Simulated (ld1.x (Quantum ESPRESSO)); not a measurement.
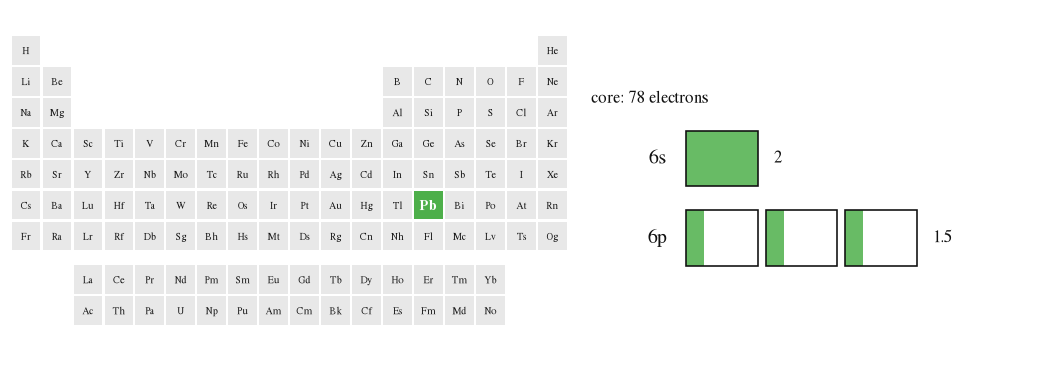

Figure 1. Left, the place of lead in the periodic table; right, the valence shells of the reference configuration: a box for each of the 2l + 1 orbitals, shaded by the share of the shell that is filled, with the electron count at the right.

## Pseudopotential generation for Pb (part 1 of 2)

System: lead (Pb, Z = 82), core [Xe] 4f14 5d10, reference valence 6s2 6p1.5 (an ion of charge +0.5), valence charge 4.
Method: TM potential, LDA (PZ), fully relativistic, made with ld1.x (Quantum ESPRESSO) 7.5.

## The input
```
 &input
   title='Pb', zed=82., rel=2, dft='PZ', iswitch=3,
   config='[Xe] 4f14 5d10 6s2 6p1.5', rel_dist='average',
   nld=3, rlderiv=3.10, eminld=-3.0, emaxld=5.0, deld=0.02
 /
 &inputp
   pseudotype=2, tm=.true., lloc=1,
   nlcc=.true., new_core_ps=.true.,
   file_pseudopw='Pb.UPF', file_wfcaegen='ae.wfc', file_wfcncgen='nc.wfc', file_beta='beta', file_chi='chi'
 /
2
6S  1  0   2.00   0.00  1.60  1.60  0.0
6P  2  1   1.50   0.00  2.85  2.85  0.0
 &test
   configts(1)='6s2 6p1.5'
 /
```

## Input of the test run
```
 &input
   title='Pb', zed=82., rel=2, dft='PZ', iswitch=2,
   config='[Xe] 4f14 5d10 6s2 6p1.5', rel_dist='average'
 /
 &test
   file_pseudo='Pb.UPF', nconf=8,
   configts(1)='6s2 6p1.5',
   configts(2)='6s2 6p2',
   configts(3)='6s2 6p1',
   configts(4)='6s2 6p0',
   configts(5)='6s0 6p4',
   configts(6)='6s1 6p3',
   configts(7)='6s2 6p2.3',
   configts(8)='6s1 6p0'
 /
```

Command:
```bash
ld1.x < Pb.in > Pb.out
```

## The program's output
```
     Program LD1 v.7.5
     --------------------------- All-electron run ----------------------------

     Pb
     dirac relativistic calculation

     atomic number is 82.00
     dft =PZ   lsd =0 sic =0 latt =0  beta=0.20 tr2=1.0E-14
     Exchange-correlation= PZ
                           (   1   1   0   0   0   0   0)
     mesh =1281 r(mesh) =  98.81810 a.u. xmin = -7.00 dx = 0.01250
     1 Ry =  13.60569312 eV, c = 137.03599908

     n l j   nl                  e(Ry)          e(Ha)          e(eV)
     Spin orbit split results
     1 0 0.5 1S 1( 2.00)     -6461.7228     -3230.8614    -87916.2174
     2 0 0.5 2S 1( 2.00)     -1155.0598      -577.5299    -15715.3896
     2 1 0.5 2P 1( 2.00)     -1109.4574      -554.7287    -15094.9370
     2 1 1.5 2P 1( 4.00)      -948.6688      -474.3344    -12907.2960
     3 0 0.5 3S 1( 2.00)      -277.4128      -138.7064     -3774.3932
     3 1 0.5 3P 1( 2.00)      -256.8110      -128.4055     -3494.0918
     3 1 1.5 3P 1( 4.00)      -220.9431      -110.4716     -3006.0841
     4 0 0.5 4S 1( 2.00)       -62.9523       -31.4761      -856.5096
     4 1 0.5 4P 1( 2.00)       -54.0421       -27.0211      -735.2806
     4 1 1.5 4P 1( 4.00)       -45.2432       -22.6216      -615.5657
     3 2 1.5 3D 1( 4.00)      -187.0039       -93.5020     -2544.3179
     3 2 2.5 3D 1( 6.00)      -179.3668       -89.6834     -2440.4093
     5 0 0.5 5S 1( 2.00)       -10.8512        -5.4256      -147.6383
     5 1 0.5 5P 1( 2.00)        -7.7997        -3.8998      -106.1200
     5 1 1.5 5P 1( 4.00)        -6.1395        -3.0698       -83.5322
     4 2 1.5 4D 1( 4.00)       -30.7118       -15.3559      -417.8552
     4 2 2.5 4D 1( 6.00)       -29.0698       -14.5349      -395.5149
     4 3 2.5 4F 1( 6.00)       -10.2358        -5.1179      -139.2648
     4 3 3.5 4F 1( 8.00)        -9.8657        -4.9328      -134.2294
     5 2 1.5 5D 1( 4.00)        -1.9447        -0.9724       -26.4590
     5 2 2.5 5D 1( 6.00)        -1.7532        -0.8766       -23.8534
     6 0 0.5 6S 1( 2.00)        -1.1575        -0.5788       -15.7492
     6 1 0.5 6P 1( 0.50)        -0.5911        -0.2956        -8.0429
     6 1 1.5 6P 1( 1.00)        -0.4662        -0.2331        -6.3424
     Averaged results
     1 0     1S 1( 2.00)     -6461.7228     -3230.8614    -87916.2174
     2 0     2S 1( 2.00)     -1155.0598      -577.5299    -15715.3896
     2 1     2P 1( 6.00)     -1002.2650      -501.1325    -13636.5097
     3 0     3S 1( 2.00)      -277.4128      -138.7064     -3774.3932
     3 1     3P 1( 6.00)      -232.8991      -116.4495     -3168.7533
     4 0     4S 1( 2.00)       -62.9523       -31.4761      -856.5096
     4 1     4P 1( 6.00)       -48.1762       -24.0881      -655.4707
     3 2     3D 1(10.00)      -182.4216       -91.2108     -2481.9727
     5 0     5S 1( 2.00)       -10.8512        -5.4256      -147.6383
     5 1     5P 1( 6.00)        -6.6929        -3.3464       -91.0615
     4 2     4D 1(10.00)       -29.7266       -14.8633      -404.4510
     4 3     4F 1(14.00)       -10.0243        -5.0121      -136.3874
     5 2     5D 1(10.00)        -1.8298        -0.9149       -24.8957
     6 0     6S 1( 2.00)        -1.1575        -0.5788       -15.7492
     6 1     6P 1( 1.50)        -0.5078        -0.2539        -6.9092

     final scf error:  4.2E-15 reached in  24 iterations

     Etot =  -41834.387735 Ry,  -20917.193868 Ha, -569185.841514 eV

     Ekin =   48701.829763 Ry,   24350.914881 Ha,  662622.150283 eV
     Encl = -105901.981617 Ry,  -52950.990808 Ha,-1440869.862997 eV
     Eh   =   16123.278316 Ry,    8061.639158 Ha,  219368.376906 eV
     Exc  =    -757.514197 Ry,    -378.757099 Ha,  -10306.505706 eV

     normalization and overlap integrals

     s(1S/1S) =  1.000000  <r> =   0.0161  <r2> =    0.0004  r(max) =   0.0099
     s(2S/2S) =  1.000000  <r> =   0.0669  <r2> =    0.0054  r(max) =   0.0575
     s(2P/2P) =  1.000000  <r> =   0.0549  <r2> =    0.0038  r(max) =   0.0426
     s(2P/2P) =  1.000000  <r> =   0.0638  <r2> =    0.0050  r(max) =   0.0495
     s(3S/3S) =  1.000000  <r> =   0.1741  <r2> =    0.0348  r(max) =   0.1622
     s(3P/3P) =  1.000000  <r> =   0.1645  <r2> =    0.0316  r(max) =   0.1504
     s(3P/3P) =  1.000000  <r> =   0.1808  <r2> =    0.0380  r(max) =   0.1663
     s(4S/4S) =  1.000000  <r> =   0.3843  <r2> =    0.1669  r(max) =   0.3609
     s(4P/4P) =  1.000000  <r> =   0.3854  <r2> =    0.1692  r(max) =   0.3609
     s(4P/4P) =  1.000000  <r> =   0.4202  <r2> =    0.2007  r(max) =   0.3939
     s(3D/3D) =  1.000000  <r> =   0.1570  <r2> =    0.0289  r(max) =   0.1295
     s(3D/3D) =  1.000000  <r> =   0.1619  <r2> =    0.0307  r(max) =   0.1328
     s(5S/5S) =  1.000000  <r> =   0.8533  <r2> =    0.8165  r(max) =   0.7932
     s(5P/5P) =  1.000000  <r> =   0.9116  <r2> =    0.9377  r(max) =   0.8235
     s(5P/5P) =  1.000000  <r> =   1.0045  <r2> =    1.1395  r(max) =   0.9101
     s(4D/4D) =  1.000000  <r> =   0.4248  <r2> =    0.2085  r(max) =   0.3842
     s(4D/4D) =  1.000000  <r> =   0.4359  <r2> =    0.2194  r(max) =   0.3939
     s(4F/4F) =  1.000000  <r> =   0.4509  <r2> =    0.2435  r(max) =   0.3476
     s(4F/4F) =  1.000000  <r> =   0.4572  <r2> =    0.2504  r(max) =   0.3520
     s(5D/5D) =  1.000000  <r> =   1.2774  <r2> =    1.9001  r(max) =   1.0574
     s(5D/5D) =  1.000000  <r> =   1.3269  <r2> =    2.0545  r(max) =   1.0841
     s(6S/6S) =  1.000000  <r> =   2.2770  <r2> =    5.8715  r(max) =   1.9509
     s(6P/6P) =  1.000000  <r> =   2.8615  <r2> =    9.4128  r(max) =   2.3532
     s(6P/6P) =  1.000000  <r> =   3.2594  <r2> =   12.2085  r(max) =   2.6665

     ------------------------ End of All-electron run ------------------------

     --------------------- Generating NC pseudopotential ---------------------

      Generating local pot.: lloc=1, j= 0.50, matching radius rcloc =   2.8500

      Generating local pot.: lloc=1, j= 1.50, matching radius rcloc =   2.8500

      Computing core charge for nlcc:

       r > 1.90 : true rho core
      Core charge pseudized with two Bessel functions
      Integrated core pseudo-charge :  14.78

     Fully relativistic calculation: |psi|^2

     Wfc 6S LC norm =  0.99989685 SC norm =  0.00010176 missing  0.00000139

      Wfc   6S  rcut= 1.597  Using Troullier-Martins method

     ------------------- End of pseudopotential generation -------------------

     --------------------------- All-electron run ----------------------------

     Pb
     dirac relativistic calculation

     atomic number is 82.00
     dft =PZ   lsd =0 sic =0 latt =0  beta=0.20 tr2=1.0E-14
     Exchange-correlation= PZ
                           (   1   1   0   0   0   0   0)
     mesh =1281 r(mesh) =  98.81810 a.u. xmin = -7.00 dx = 0.01250
     1 Ry =  13.60569312 eV, c = 137.03599908

     n l j   nl                  e(Ry)          e(Ha)          e(eV)
     Spin orbit split results
     1 0 0.5 1S 1( 2.00)     -6461.7228     -3230.8614    -87916.2174
     2 0 0.5 2S 1( 2.00)     -1155.0598      -577.5299    -15715.3896
     2 1 0.5 2P 1( 2.00)     -1109.4574      -554.7287    -15094.9370
     2 1 1.5 2P 1( 4.00)      -948.6688      -474.3344    -12907.2960
     3 0 0.5 3S 1( 2.00)      -277.4128      -138.7064     -3774.3932
     3 1 0.5 3P 1( 2.00)      -256.8110      -128.4055     -3494.0918
     3 1 1.5 3P 1( 4.00)      -220.9431      -110.4716     -3006.0841
     4 0 0.5 4S 1( 2.00)       -62.9523       -31.4761      -856.5096
     4 1 0.5 4P 1( 2.00)       -54.0421       -27.0211      -735.2806
     4 1 1.5 4P 1( 4.00)       -45.2432       -22.6216      -615.5657
     3 2 1.5 3D 1( 4.00)      -187.0039       -93.5020     -2544.3179
     3 2 2.5 3D 1( 6.00)      -179.3668       -89.6834     -2440.4093
     5 0 0.5 5S 1( 2.00)       -10.8512        -5.4256      -147.6383
     5 1 0.5 5P 1( 2.00)        -7.7997        -3.8998      -106.1200
     5 1 1.5 5P 1( 4.00)        -6.1395        -3.0698       -83.5322
     4 2 1.5 4D 1( 4.00)       -30.7118       -15.3559      -417.8552
     4 2 2.5 4D 1( 6.00)       -29.0698       -14.5349      -395.5149
     4 3 2.5 4F 1( 6.00)       -10.2358        -5.1179      -139.2648
     4 3 3.5 4F 1( 8.00)        -9.8657        -4.9328      -134.2294
     5 2 1.5 5D 1( 4.00)        -1.9447        -0.9724       -26.4590
     5 2 2.5 5D 1( 6.00)        -1.7532        -0.8766       -23.8534
     6 0 0.5 6S 1( 2.00)        -1.1575        -0.5788       -15.7492
     6 1 0.5 6P 1( 0.50)        -0.5911        -0.2956        -8.0429
     6 1 1.5 6P 1( 1.00)        -0.4662        -0.2331        -6.3424
     Averaged results
     1 0     1S 1( 2.00)     -6461.7228     -3230.8614    -87916.2174
     2 0     2S 1( 2.00)     -1155.0598      -577.5299    -15715.3896
     2 1     2P 1( 6.00)     -1002.2650      -501.1325    -13636.5097
     3 0     3S 1( 2.00)      -277.4128      -138.7064     -3774.3932
     3 1     3P 1( 6.00)      -232.8991      -116.4495     -3168.7533
     4 0     4S 1( 2.00)       -62.9523       -31.4761      -856.5096
     4 1     4P 1( 6.00)       -48.1762       -24.0881      -655.4707
     3 2     3D 1(10.00)      -182.4216       -91.2108     -2481.9727
     5 0     5S 1( 2.00)       -10.8512        -5.4256      -147.6383
     5 1     5P 1( 6.00)        -6.6929        -3.3464       -91.0615
     4 2     4D 1(10.00)       -29.7266       -14.8633      -404.4510
     4 3     4F 1(14.00)       -10.0243        -5.0121      -136.3874
     5 2     5D 1(10.00)        -1.8298        -0.9149       -24.8957
     6 0     6S 1( 2.00)        -1.1575        -0.5788       -15.7492
     6 1     6P 1( 1.50)        -0.5078        -0.2539        -6.9092

     final scf error:  4.2E-15 reached in  24 iterations

     Etot =  -41834.387735 Ry,  -20917.193868 Ha, -569185.841514 eV

     Ekin =   48701.829763 Ry,   24350.914881 Ha,  662622.150283 eV
     Encl = -105901.981617 Ry,  -52950.990808 Ha,-1440869.862997 eV
     Eh   =   16123.278316 Ry,    8061.639158 Ha,  219368.376906 eV
     Exc  =    -757.514197 Ry,    -378.757099 Ha,  -10306.505706 eV

     normalization and overlap integrals

     s(1S/1S) =  1.000000  <r> =   0.0161  <r2> =    0.0004  r(max) =   0.0099
     s(2S/2S) =  1.000000  <r> =   0.0669  <r2> =    0.0054  r(max) =   0.0575
     s(2P/2P) =  1.000000  <r> =   0.0549  <r2> =    0.0038  r(max) =   0.0426
     s(2P/2P) =  1.000000  <r> =   0.0638  <r2> =    0.0050  r(max) =   0.0495
     s(3S/3S) =  1.000000  <r> =   0.1741  <r2> =    0.0348  r(max) =   0.1622
     s(3P/3P) =  1.000000  <r> =   0.1645  <r2> =    0.0316  r(max) =   0.1504
     s(3P/3P) =  1.000000  <r> =   0.1808  <r2> =    0.0380  r(max) =   0.1663
     s(4S/4S) =  1.000000  <r> =   0.3843  <r2> =    0.1669  r(max) =   0.3609
     s(4P/4P) =  1.000000  <r> =   0.3854  <r2> =    0.1692  r(max) =   0.3609
     s(4P/4P) =  1.000000  <r> =   0.4202  <r2> =    0.2007  r(max) =   0.3939
     s(3D/3D) =  1.000000  <r> =   0.1570  <r2> =    0.0289  r(max) =   0.1295
     s(3D/3D) =  1.000000  <r> =   0.1619  <r2> =    0.0307  r(max) =   0.1328
     s(5S/5S) =  1.000000  <r> =   0.8533  <r2> =    0.8165  r(max) =   0.7932
     s(5P/5P) =  1.000000  <r> =   0.9116  <r2> =    0.9377  r(max) =   0.8235
     s(5P/5P) =  1.000000  <r> =   1.0045  <r2> =    1.1395  r(max) =   0.9101
     s(4D/4D) =  1.000000  <r> =   0.4248  <r2> =    0.2085  r(max) =   0.3842
     s(4D/4D) =  1.000000  <r> =   0.4359  <r2> =    0.2194  r(max) =   0.3939
     s(4F/4F) =  1.000000  <r> =   0.4509  <r2> =    0.2435  r(max) =   0.3476
     s(4F/4F) =  1.000000  <r> =   0.4572  <r2> =    0.2504  r(max) =   0.3520
     s(5D/5D) =  1.000000  <r> =   1.2774  <r2> =    1.9001  r(max) =   1.0574
     s(5D/5D) =  1.000000  <r> =   1.3269  <r2> =    2.0545  r(max) =   1.0841
     s(6S/6S) =  1.000000  <r> =   2.2770  <r2> =    5.8715  r(max) =   1.9509
     s(6P/6P) =  1.000000  <r> =   2.8615  <r2> =    9.4128  r(max) =   2.3532
     s(6P/6P) =  1.000000  <r> =   3.2594  <r2> =   12.2085  r(max) =   2.6665

     ------------------------ End of All-electron run ------------------------

     Computing logarithmic derivative in   3.11756
     Computing logarithmic derivative in   3.11756
     Computing the partial wave expansion
     R is outside the sphere for l=    0 j= 0.50
       no projector for channel:   1
       no projector for channel:   1

     ---------------------- Testing the pseudopotential ----------------------

     Pb
     dirac relativistic calculation

     atomic number is 82.00   valence charge is  4.00
     dft =PZ   lsd =0 sic =0 latt =0  beta=0.20 tr2=1.0E-14
     mesh =1281 r(mesh) =  98.81810 xmin = -7.00 dx = 0.01250

     n l  j  nl             e AE (Ry)       e PS (Ry)    De AE-PS (Ry)
     1 0 0.5 6S   1( 2.00)       -1.15755       -1.15754       -0.00000
     2 1 0.5 6P   1( 0.50)       -0.59114       -0.50096       -0.09018  !
     2 1 1.5 6P   1( 1.00)       -0.46616       -0.50096        0.03480  !

     eps = 9.4E-18  iter = 10

     Etot =  -41834.387735 Ry,  -20917.193868 Ha, -569185.841514 eV
     Etotps =   -28.047498 Ry,     -14.023749 Ha,    -381.605651 eV

     Ekin =       2.067072 Ry,       1.033536 Ha,      28.123945 eV
     Encl =      -9.956382 Ry,      -4.978191 Ha,    -135.463474 eV
     Ehrt =       4.192986 Ry,       2.096493 Ha,      57.048481 eV
     Ecxc =     -23.622461 Ry,     -11.811230 Ha,    -321.399952 eV
     (Ecc =     -21.018327 Ry,     -10.509163 Ha,    -285.968907 eV)
     Epseu=      -0.728713 Ry,      -0.364357 Ha,      -9.914652 eV

     ---------------------- End of pseudopotential test ----------------------
```

## Output of the test run (extracts)
```
     ---------------------- Testing the pseudopotential ----------------------

     Pb
     dirac relativistic calculation

     atomic number is 82.00   valence charge is  4.00
     dft =PZ   lsd =0 sic =0 latt =0  beta=0.20 tr2=1.0E-14
     mesh =1281 r(mesh) =  98.81810 xmin = -7.00 dx = 0.01250

     n l  j  nl             e AE (Ry)       e PS (Ry)    De AE-PS (Ry)
     1 0 0.5 6S   1( 2.00)       -1.15755       -1.15754       -0.00000
     2 1 0.5 6P   1( 0.50)       -0.59114       -0.50096       -0.09018  !
     2 1 1.5 6P   1( 1.00)       -0.46616       -0.50096        0.03480  !

     eps = 9.7E-18  iter = 10

     Etot =  -41834.387735 Ry,  -20917.193868 Ha, -569185.841514 eV
     Etotps =   -28.047498 Ry,     -14.023749 Ha,    -381.605651 eV

     Ekin =       2.067072 Ry,       1.033536 Ha,      28.123945 eV
     Encl =      -9.956382 Ry,      -4.978191 Ha,    -135.463474 eV
     Ehrt =       4.192986 Ry,       2.096493 Ha,      57.048481 eV
     Ecxc =     -23.622461 Ry,     -11.811230 Ha,    -321.399952 eV
     (Ecc =     -21.018327 Ry,     -10.509163 Ha,    -285.968907 eV)
     Epseu=      -0.728713 Ry,      -0.364357 Ha,      -9.914652 eV

     ---------------------- End of pseudopotential test ----------------------

     ---------------------- Testing the pseudopotential ----------------------

     Pb
     dirac relativistic calculation

     atomic number is 82.00   valence charge is  4.00
     dft =PZ   lsd =0 sic =0 latt =0  beta=0.20 tr2=1.0E-14
     mesh =1281 r(mesh) =  98.81810 xmin = -7.00 dx = 0.01250

     n l  j  nl             e AE (Ry)       e PS (Ry)    De AE-PS (Ry)
     1 0 0.5 6S   1( 2.00)       -0.90162       -0.90048       -0.00114
     2 1 0.5 6P   1( 0.67)       -0.35466       -0.27361       -0.08105  !
     2 1 1.5 6P   1( 1.33)       -0.24403       -0.27361        0.02959  !

     eps = 9.1E-15  iter =  8

     Etot =  -41834.583882 Ry,  -20917.291941 Ha, -569188.510230 eV
     Etotps =   -28.240089 Ry,     -14.120045 Ha,    -384.225988 eV
     dEtot_ae =      -0.196147 Ry
     dEtot_ps =      -0.192591 Ry,   Delta E=      -0.003556 Ry

     Ekin =       2.201017 Ry,       1.100509 Ha,      29.946367 eV
     Encl =     -11.056392 Ry,      -5.528196 Ha,    -150.429870 eV
     Ehrt =       5.152449 Ry,       2.576225 Ha,      70.102641 eV
     Ecxc =     -23.824616 Ry,     -11.912308 Ha,    -324.150411 eV
     (Ecc =     -21.018327 Ry,     -10.509163 Ha,    -285.968907 eV)
     Epseu=      -0.712548 Ry,      -0.356274 Ha,      -9.694715 eV

     ---------------------- End of pseudopotential test ----------------------

     ---------------------- Testing the pseudopotential ----------------------

     Pb
     dirac relativistic calculation

     atomic number is 82.00   valence charge is  4.00
     dft =PZ   lsd =0 sic =0 latt =0  beta=0.20 tr2=1.0E-14
     mesh =1281 r(mesh) =  98.81810 xmin = -7.00 dx = 0.01250

     n l  j  nl             e AE (Ry)       e PS (Ry)    De AE-PS (Ry)
     1 0 0.5 6S   1( 2.00)       -1.43725       -1.43977        0.00252
     2 1 0.5 6P   1( 0.33)       -0.84953       -0.75072       -0.09881  !
     2 1 1.5 6P   1( 0.67)       -0.70967       -0.75072        0.04105  !

     eps = 2.2E-15  iter =  9

     Etot =  -41834.072498 Ry,  -20917.036249 Ha, -569181.552491 eV
     Etotps =   -27.735410 Ry,     -13.867705 Ha,    -377.359471 eV
     dEtot_ae =       0.315237 Ry
     dEtot_ps =       0.312088 Ry,   Delta E=       0.003149 Ry

     Ekin =       1.876092 Ry,       0.938046 Ha,      25.525535 eV
     Encl =      -8.740458 Ry,      -4.370229 Ha,    -118.919984 eV
     Ehrt =       3.267522 Ry,       1.633761 Ha,      44.456908 eV
     Ecxc =     -23.390627 Ry,     -11.695314 Ha,    -318.245695 eV
     (Ecc =     -21.018327 Ry,     -10.509163 Ha,    -285.968907 eV)
     Epseu=      -0.747940 Ry,      -0.373970 Ha,     -10.176236 eV

     ---------------------- End of pseudopotential test ----------------------

     ---------------------- Testing the pseudopotential ----------------------

     Pb
     dirac relativistic calculation

     atomic number is 82.00   valence charge is  4.00
     dft =PZ   lsd =0 sic =0 latt =0  beta=0.20 tr2=1.0E-14
     mesh =1281 r(mesh) =  98.81810 xmin = -7.00 dx = 0.01250

     n l  j  nl             e AE (Ry)       e PS (Ry)    De AE-PS (Ry)
     1 0 0.5 6S   1( 2.00)       -2.04789       -2.06214        0.01425  !
     2 1 0.5 6P   1( 0.00)       -1.41334       -1.30134       -0.11201  !
     2 1 1.5 6P   1( 0.00)       -1.24136       -1.30134        0.05998  !

     eps = 8.0E-15  iter =  5

     Etot =  -41833.049127 Ry,  -20916.524563 Ha, -569167.628819 eV
     Etotps =   -26.714322 Ry,     -13.357161 Ha,    -363.466862 eV
     dEtot_ae =       1.338608 Ry
     dEtot_ps =       1.333176 Ry,   Delta E=       0.005432 Ry

     Ekin =       1.326994 Ry,       0.663497 Ha,      18.054679 eV
     Encl =      -6.052386 Ry,      -3.026193 Ha,     -82.346906 eV
     Ehrt =       1.660970 Ry,       0.830485 Ha,      22.598651 eV
     Ecxc =     -22.858113 Ry,     -11.429057 Ha,    -311.000474 eV
     (Ecc =     -21.018327 Ry,     -10.509163 Ha,    -285.968907 eV)
     Epseu=      -0.791787 Ry,      -0.395894 Ha,     -10.772812 eV

     ---------------------- End of pseudopotential test ----------------------
```

(Continued in part 2.) Outcome of the run: generated; no spin-orbit splitting in 6p; the pseudo-atom misses its reference levels by up to 1.23 eV (6p).

The calculation behind this needed 1.4 s of wall time on one thread (processor not recorded).
